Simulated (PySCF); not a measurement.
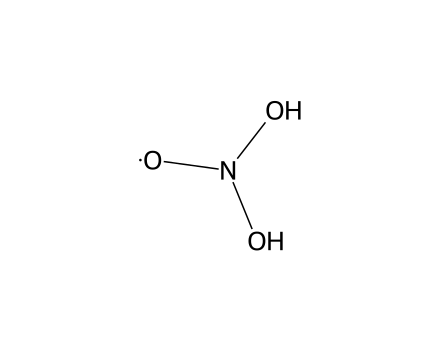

2D structure. The species is neutral and a spin doublet.

Question: Write the SMILES.

Answer: [O]N(O)O

Question: Give the formula, hydrogens included.

Answer: H2NO3.

The parts below concern this one geometry. Atoms keep their numbers from picture to picture. The computed structure is the end point of a PBE0/def2-TZVP optimisation.

## Shape

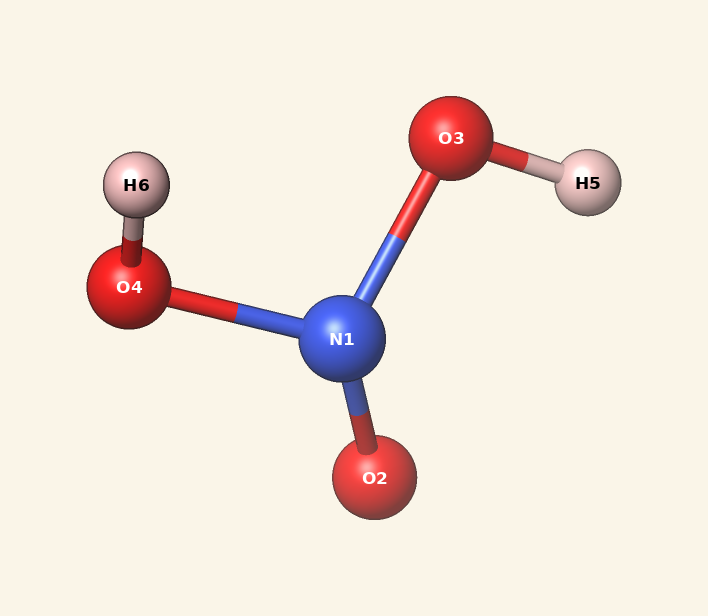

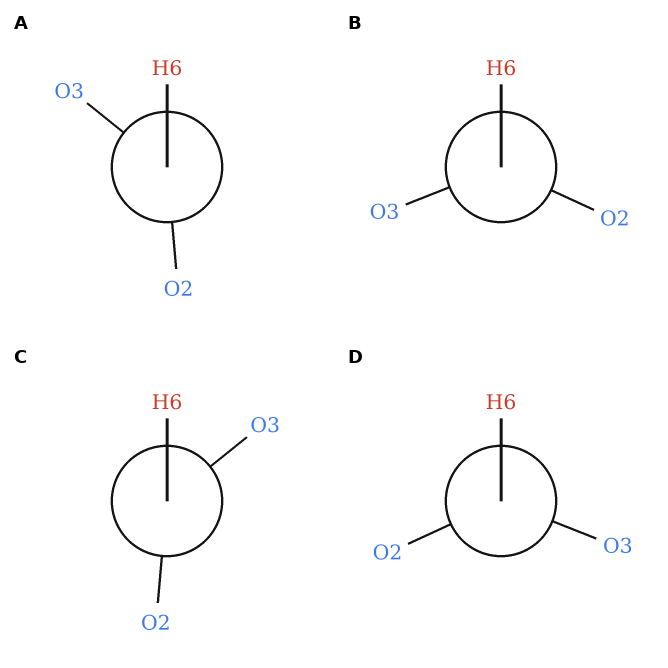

Distant atoms are faded towards the background colour. Bonds that would overlap in a projection are set slightly apart.

Question: Which Newman projection shows the view along O4–N1, with O4 in front?

Answer: A. The torsion angle H6–O4–N1–O3 is −51°, synclinal (gauche).

## Vibrations

Harmonic vibrations computed with UKS-based PBE0, N def2-TZVP, O def2-TZVP, H def2-TZVP; non-relativistic; density fitting (PySCF 2.14.0) at a stationary point of the same level.

Question: List the wavenumbers.

Answer: 12 modes: 194, 288, 504, 536, 659, 805, 954, 1309, 1373, 1592, 3795, 3798 cm⁻¹.

## Charges

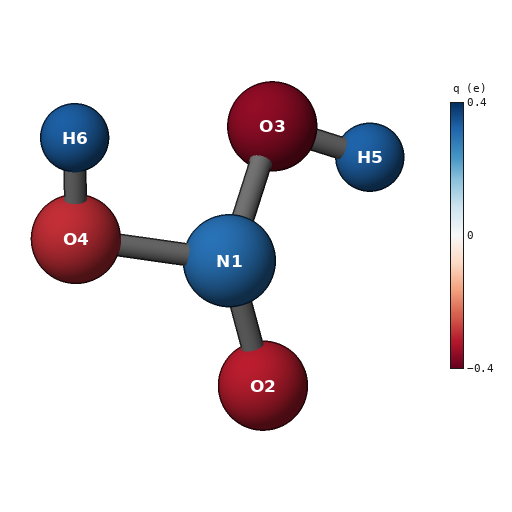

Atoms are coloured by their Mulliken charges. Level of theory: UKS-based PBE0, N def2-TZVP, O def2-TZVP, H def2-TZVP; non-relativistic; density fitting (PySCF 2.14.0).

Question: Which atom carries the highest charge (most positive or least negative)?

Answer: H5, H6 (0.33 e).

Question: And the lowest?

Answer: O3 (−0.36 e).

Give the Mulliken charges atom by atom.

| atom | value (e) |
| --- | --- |
| N1 | 0.31 |
| O2 | −0.31 |
| O3 | −0.36 |
| O4 | −0.30 |
| H5 | 0.33 |
| H6 | 0.33 |

## Spin distribution

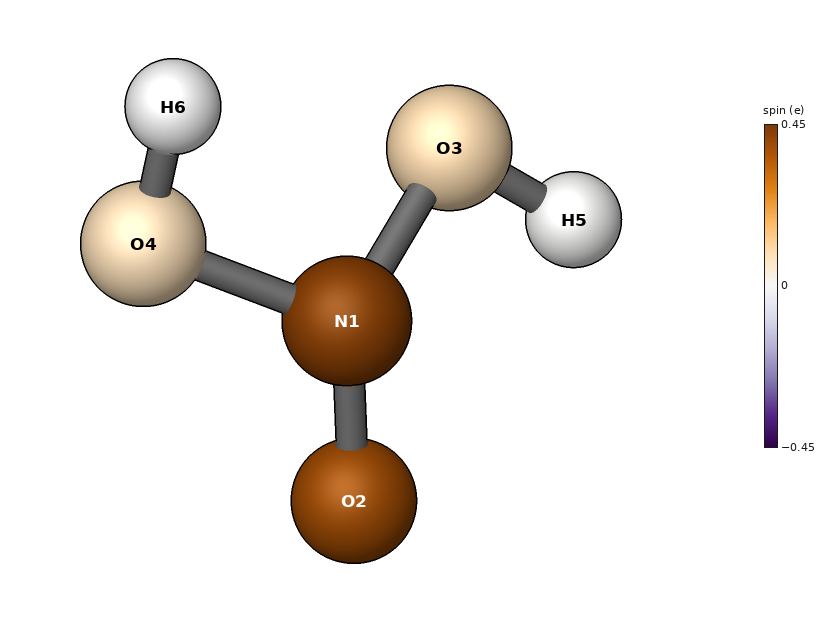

Atoms are coloured by their Mulliken spin populations. Level of theory: UKS-based PBE0, N def2-TZVP, O def2-TZVP, H def2-TZVP; non-relativistic; density fitting (PySCF 2.14.0).

Give the Mulliken spin populations atom by atom.

```
atom  value (e)
  N1       0.43
  O2       0.40
  O3       0.09
  O4       0.08
  H5       0.00
  H6       0.00
```

Mulliken values depend strongly on the basis set.

Cost: the PySCF run behind this (6 atoms in its input) needed 2.3 min of wall time on 4 threads of Arm Neoverse V1. The host was shared with other jobs.
